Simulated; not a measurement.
# Where in k electrons pass: CuAu/LiF/CuAu

Electrons pass CuAu/LiF/CuAu along the stacking direction (PBE). Each point is one wave vector in the plane, which is kept on the way through; one spin is counted, at the Fermi level. The mesh has 22 × 22 points. The parts are CuAu L1_0 (001), LiF rock salt (001) and CuAu L1_0 (001). Spin–orbit coupling is left out. The barrier has three atomic layers.

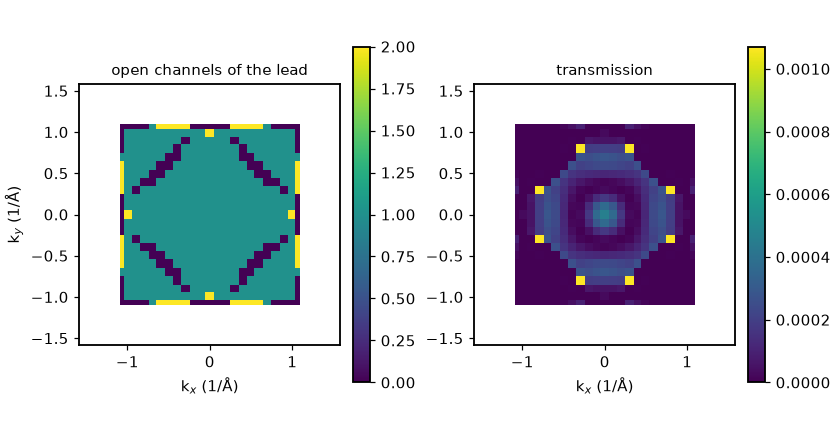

Averaged over the zone the lead offers 0.90 channels a cell and 8.9 × 10⁻⁵ passes, 0.0098 %. Over 14 % of the zone the lead has no channel at this energy, so nothing can pass there. PBE makes the gap of a barrier too small, which as a rule lets too much through.

Unless a measurement is named, the values are calculated.

Run time: 12 min on 4 threads of Intel Xeon at 2.50GHz (Skylake/Cascade Lake), shared host (SCF and transmission, PBE, Li3Cu16Au14F3, 36 atoms, k-mesh 10×10×1, cutoff 420 eV).
